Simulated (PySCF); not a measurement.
**HNCO (isocyanic acid): PBE/def2-TZVPP**

Aim: the energy change on altering one bond length of HNCO (isocyanic acid) at PBE/def2-TZVPP, from 2 runs. 

The calculation is run with PySCF 2.14.0.

1 further run of the same task is left out (set aside as unsound or not needed).

### Step 1. The molecule

The species is HNCO (4 atoms), meant as a singlet with charge 0. SMILES: `N=C=O`. Geometry: relaxed at PBE0-D4/def2-TZVP.

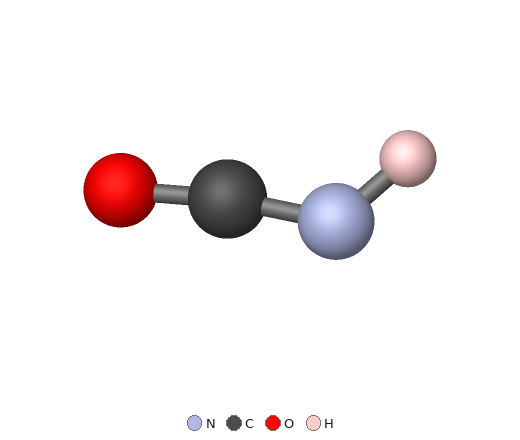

Viewed from a chosen angle; nitrogen light blue, carbon dark grey, oxygen red, hydrogen pink.

### Step 2. The energy at PBE/def2-TZVPP

calc.py reads:

```python
from pyscf import gto, dft

system = gto.M(
    atom='''
N      0.505000    -0.390800    -0.422600
C     -0.462300     0.160800     0.046400
O     -1.461800     0.645200     0.383400
H      1.419000    -0.415200    -0.007200
''',
    max_memory=1860,
    basis='def2-tzvpp',
    verbose=3,
)

calc0 = dft.RKS(system)
calc0.xc = 'pbe'
calc0.grids.level = 5
calc0.conv_tol = 1e-10
calc0.kernel()
if not calc0.converged:
    calc0 = calc0.newton().run(calc0.mo_coeff, calc0.mo_occ)

e_final = calc0.e_tot
print(f'total energy: {e_final:.8f} hartree')
```

Run with:

```console
OMP_NUM_THREADS=1 python calc.py
```

Output:

```text
converged SCF energy = -168.576965544411
total energy: -168.57696554 hartree
```

It took 17 s on 1 thread of Intel Xeon at 2.70GHz, shared host; peak memory 0.53 GiB.

### Step 3. The distorted shape

run.py reads:

```python
from pyscf import gto, dft

mol = gto.M(
    atom='N -0.591815 -0.361520 -0.921087; C -1.559115 0.190080 -0.452087; O -2.558615 0.674480 -0.115087; H 1.419000 -0.415200 -0.007200',
    max_memory=1860,
    basis='def2-tzvpp',
    verbose=4,
)

ks = dft.RKS(mol)
ks.xc = 'pbe'
ks.grids.level = 5
ks.conv_tol = 1e-10
ks.kernel()
if not ks.converged:
    ks = ks.newton().run(ks.mo_coeff, ks.mo_occ)

etot = ks.e_tot
print(f'total energy: {etot:.8f} hartree')
```

Run with:

```console
OMP_NUM_THREADS=1 python run.py
```

Output:

```text
PySCF version 2.14.0

[INPUT] num. atoms = 4
[INPUT] num. electrons = 22
[INPUT] charge = 0
[INPUT] spin (= nelec alpha-beta = 2S) = 0
[INPUT] symmetry False subgroup None
[INPUT] Mole.unit = angstrom
[INPUT] Symbol           X                Y                Z      unit          X                Y                Z       unit  Magmom
[INPUT]  1 N     -0.591815000000  -0.361520000000  -0.921087000000 AA   -1.118368266409  -0.683173788553  -1.740602166897 Bohr   0.0
[INPUT]  2 C     -1.559115000000   0.190080000000  -0.452087000000 AA   -2.946300346701   0.359199141757  -0.854320614476 Bohr   0.0
[INPUT]  3 O     -2.558615000000   0.674480000000  -0.115087000000 AA   -4.835081608204   1.274582476497  -0.217482910498 Bohr   0.0
[INPUT]  4 H      1.419000000000  -0.415200000000  -0.007200000000 AA    2.681521370758  -0.784614286919  -0.013606028097 Bohr   0.0

[... 75 lines left out ...]
converged SCF energy = -168.396893866541
total energy: -168.39689387 hartree
```

Run time: 29 s. Hardware: 1 thread of Intel Xeon at 2.70GHz, shared host; peak memory 0.53 GiB.

### Step 4. What came out

At PBE/def2-TZVPP:

| quantity | value |
| --- | --- |
| first shape: total energy | -168.57697 Eh |
| first shape: dipole moment | 2.05 D |
| first shape: HOMO energy | -7.37 eV |
| first shape: LUMO energy | -0.88 eV |
| first shape: HOMO–LUMO gap | 6.49 eV |
| distorted shape: total energy | -168.39689 Eh |
| distorted shape: dipole moment | 2.17 D |
| distorted shape: HOMO energy | -7.12 eV |
| distorted shape: LUMO energy | -6.52 eV |
| distorted shape: HOMO–LUMO gap | 0.61 eV |
| energy change with the N1–H4 bond stretched from 1.004 to 2.209 Å | 4.900 eV |

One bond (distorted shape) is far stretched, which a spin-restricted single reference describes badly; a broken-symmetry solution may lie lower. With the N1–H4 bond stretched from 1.004 to 2.209 Å the energy rises by 4.90 eV (473 kJ/mol). The first shape isn't relaxed at this level, so the change isn't measured from a minimum. A restricted reference can't describe the breaking bond well at this length. Mulliken charges (first shape) run from -0.24 on N1 to +0.21 on H4; they depend strongly on the basis.
